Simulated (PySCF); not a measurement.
# Spin–spin coupling calculation of C5H7F2NO

The run: spin–spin coupling calculation of C5H7F2NO. Method and program: PBE0/6-311G** indirect spin-spin coupling, non-relativistic, gas phase (PySCF 2.14.0).

The geometry comes from this level: GFN2-xTB. It belongs to a series of runs on one base structure; here: PBE0/6-311G**; conv 1e-07.

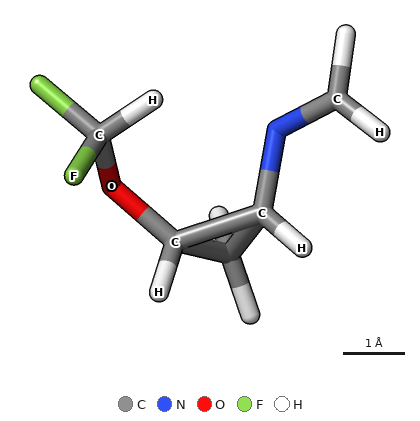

Figure 1. The structure (stick view, seen at a tilt). Bond lengths as drawn: C–C 1.49 to 1.52 Å, C–F 1.34 to 1.37 Å, C–H 1.08 to 1.11 Å, C–N 1.26 to 1.40 Å and C–O 1.35 to 1.40 Å.

**Input file**
```
{"job": {"kind": "j", "xc": "PBE0", "basis": "6-311G**", "scf": {"conv": 1e-07}}, "charge": 0, "multiplicity": 1}
C     -1.676424    -0.683202     1.681169
N     -1.095395    -0.552388     0.575908
C     -0.689320     0.711209     0.129331
C     -0.818141     0.989664    -1.350050
C      0.536288     0.793813    -0.766120
O      1.226039    -0.365894    -1.144150
C      1.854019    -1.016695    -0.140706
F      2.418745    -2.118546    -0.644255
F      2.874916    -0.271009     0.376564
H     -1.901583     0.144382     2.361568
H     -1.975231    -1.674300     1.984111
H     -0.841772     1.551852     0.813089
H     -1.192513     0.175455    -1.948947
H     -1.116298     1.975669    -1.666128
H      1.189384     1.649181    -0.618719
H      1.199689    -1.300246     0.704971
```

The first line tells a small driver script what to run in PySCF; the rest is the geometry in Å.

Run as:
```bash
OMP_NUM_THREADS=1 python <driver script> task.json out
```

**What the program printed**
```
final grid: 139056 points
cycle   1  E = -523.7811162713  dE =  1.616e+00  |g| = 8.967e-01  |ddm| = 3.243e+00
cycle   2  E = -523.6587508541  dE =  1.224e-01  |g| = 1.274e+00  |ddm| = 1.212e+00
cycle   3  E = -523.9167656061  dE = -2.580e-01  |g| = 7.458e-02  |ddm| = 7.219e-01
cycle   4  E = -523.9169642373  dE = -1.986e-04  |g| = 6.675e-02  |ddm| = 7.938e-02
cycle   5  E = -523.9178795915  dE = -9.154e-04  |g| = 1.324e-02  |ddm| = 5.028e-02
cycle   6  E = -523.9179161901  dE = -3.660e-05  |g| = 3.567e-03  |ddm| = 1.233e-02
cycle   7  E = -523.9179189187  dE = -2.729e-06  |g| = 8.913e-04  |ddm| = 3.297e-03
cycle   8  E = -523.9179190488  dE = -1.301e-07  |g| = 3.189e-04  |ddm| = 8.019e-04
cycle   9  E = -523.9179190665  dE = -1.770e-08  |g| = 7.918e-05  |ddm| = 2.396e-04
converged SCF energy = -523.9179190665

Indirect spin-spin couplings (Hz)
  i      j    bonds     total        FC       PSO       DSO        SD
  0 C    8 F    6      0.173     0.261     0.047    -0.119    -0.016
  0 C    9 H    1    141.117   140.473    -0.131     0.775         -
  0 C   10 H    1    165.818   165.173    -0.083     0.727         -
  0 C   11 H    3      8.248     8.715    -0.486     0.018         -
  0 C   12 H    4     -0.340    -0.275     0.199    -0.265         -
  0 C   13 H    4      0.164     0.283     0.208    -0.327         -
  0 C   14 H    4      0.163     0.243     0.244    -0.324         -
  0 C   15 H    6      0.245     0.147    -0.151     0.249         -
  1 N    7 F    5     -0.373    -0.159    -0.195     0.007    -0.026
  1 N    8 F    5     -0.530    -0.522    -0.076     0.018     0.050
  1 N    9 H    2      4.385     2.779     1.367     0.239         -
  1 N   10 H    2     -9.034   -10.569     1.350     0.185         -
  1 N   11 H    2      0.902     0.519     0.288     0.095         -
  1 N   12 H    3     -3.235    -3.298     0.165    -0.101         -
  1 N   13 H    3     -1.495    -1.627    -0.018     0.151         -
  1 N   14 H    3      0.114    -0.026    -0.003     0.143         -
  2 C    7 F    4     -0.759    -0.648     0.115    -0.225    -0.001
  2 C    8 F    4      0.988     0.858     0.138    -0.029     0.021
  2 C    9 H    3     13.508    13.740    -0.343     0.111         -
  2 C   10 H    3     19.385    19.568     0.341    -0.524         -
  2 C   11 H    1    149.548   148.062     0.206     1.280         -
  2 C   12 H    2     -3.902    -4.007     0.220    -0.114         -
  2 C   13 H    2     -1.622    -1.714     0.264    -0.172         -
  2 C   14 H    2      1.588     1.562     0.075    -0.048         -
  3 C    7 F    4     -0.772    -0.547     0.034    -0.254    -0.005
  3 C    8 F    4     -0.179    -0.250     0.433    -0.265    -0.098
  3 C    9 H    4     -1.303    -1.218     0.140    -0.225         -
  3 C   10 H    4     -1.506    -1.433     0.241    -0.314         -
  3 C   11 H    2     -0.401    -0.447     0.250    -0.204         -
  3 C   12 H    1    152.003   150.517     0.502     0.985         -
  3 C   13 H    1    152.024   150.412     0.705     0.907         -
  3 C   14 H    2      0.361     0.429     0.172    -0.240         -
  4 C    7 F    3      5.424     5.747    -0.807    -0.386     0.870
  4 C    8 F    3     -0.134    -0.239     0.096     0.124    -0.115
  4 C    9 H    4     -1.098    -1.025     0.115    -0.188         -
  4 C   10 H    4     -1.217    -1.143     0.223    -0.296         -
  4 C   11 H    2      2.218     2.127     0.113    -0.022         -
  4 C   12 H    2     -5.304    -5.276     0.068    -0.096         -
  4 C   13 H    2     -0.679    -0.672     0.153    -0.159         -
  4 C   14 H    1    178.049   177.027    -0.332     1.354         -
  4 C   15 H    3      1.347     1.310    -0.150     0.187         -
  5 O    7 F    2    -37.860   -42.310     5.536    -0.042    -1.044
  5 O    8 F    2    -12.934    -4.845    -1.899     0.005    -6.195
  5 O   11 H    3      0.992     0.882    -0.093     0.202         -
  5 O   12 H    3     -2.963    -2.855     0.043    -0.151         -
  5 O   13 H    3     -3.710    -3.742    -0.148     0.179         -
  5 O   14 H    2     -5.001    -4.564    -0.463     0.026         -
  5 O   15 H    2     -4.544    -4.890     0.315     0.031         -
  6 C    7 F    1   -302.950  -287.779   -25.264     1.262     8.831
  6 C    8 F    1   -300.330  -293.109   -19.259     1.280    10.757
  6 C    9 H    6      0.203     0.189     0.065    -0.051         -
  6 C   11 H    4     -0.320    -0.310     0.080    -0.090         -
  6 C   12 H    4     -0.536    -0.512     0.089    -0.113         -
  6 C   13 H    4      1.119     1.160     0.281    -0.323         -
  6 C   14 H    3     -0.055    -0.003    -0.063     0.012         -
  6 C   15 H    1    201.215   200.279    -0.925     1.860         -
  7 F    8 F    2    129.319    39.797    26.013    -0.395    63.905
  7 F   11 H    5      0.151     0.440     0.924    -1.218     0.005
  7 F   12 H    5      0.482     0.544     0.455    -0.463    -0.055
  7 F   13 H    5      0.794     0.922     0.976    -1.173     0.070
  7 F   14 H    4     -0.686     0.303     0.616    -1.493    -0.113
  7 F   15 H    2     61.828    66.698    -0.750    -0.592    -3.528
  8 F    9 H    7     -0.311    -0.206     0.357    -0.373    -0.088
  8 F   10 H    7     -0.254    -0.235     0.492    -0.547     0.036
  8 F   11 H    5      0.205     0.122     0.425    -0.281    -0.062
  8 F   12 H    5      0.789     0.863     0.987    -1.134     0.073
  8 F   14 H    4      0.941     0.398    -0.242     0.981    -0.196
  8 F   15 H    2     78.893    84.860    -1.865    -0.351    -3.751
  9 H   10 H    2     12.010    12.365     2.981    -3.336         -
  9 H   11 H    4      0.316     0.075    -1.541     1.781         -
  9 H   13 H    5     -0.505    -0.361     0.565    -0.709         -
  9 H   14 H    5     -0.538    -0.419     0.548    -0.668         -
 10 H   11 H    4     -1.262    -0.827     1.393    -1.827         -
 10 H   12 H    5      0.176     0.327     0.584    -0.735         -
 10 H   13 H    5     -0.552    -0.318     1.072    -1.306         -
 10 H   14 H    5     -0.627    -0.398     1.104    -1.333         -
 11 H   12 H    3      4.304     4.648     2.218    -2.562         -
 11 H   13 H    3      7.065     7.031     0.100    -0.066         -
 11 H   14 H    3      4.666     4.531    -0.258     0.393         -
 12 H   13 H    2     -7.978    -7.768     2.647    -2.857         -
 12 H   14 H    3      3.510     3.889     2.220    -2.599         -
 13 H   14 H    3      5.826     5.806     0.171    -0.151         -
 13 H   15 H    5     -0.171     0.010     1.137    -1.318         -
 14 H   15 H    4      0.156     0.310     0.700    -0.854         -
```

**Summary**

```json
{"quantity": "outcome", "value": "converged"}
{"quantity": "total energy", "value": "−523.917919 hartree"}
{"quantity": "HOMO", "value": "−7.68 eV"}
{"quantity": "LUMO", "value": "−0.60 eV"}
{"quantity": "dipole moment", "value": "4.07 D"}
{"quantity": "hardware", "value": "1 CPU thread, shared host"}
{"quantity": "wall time", "value": "45 s"}
{"quantity": "peak memory", "value": "0.9 GiB"}
```

**Notes**

Settings chosen away from the usual ones: PBE0/6-311G**; conv 1e-07.

Hardware used: one thread of Arm Neoverse V1. The machine was shared with other jobs.
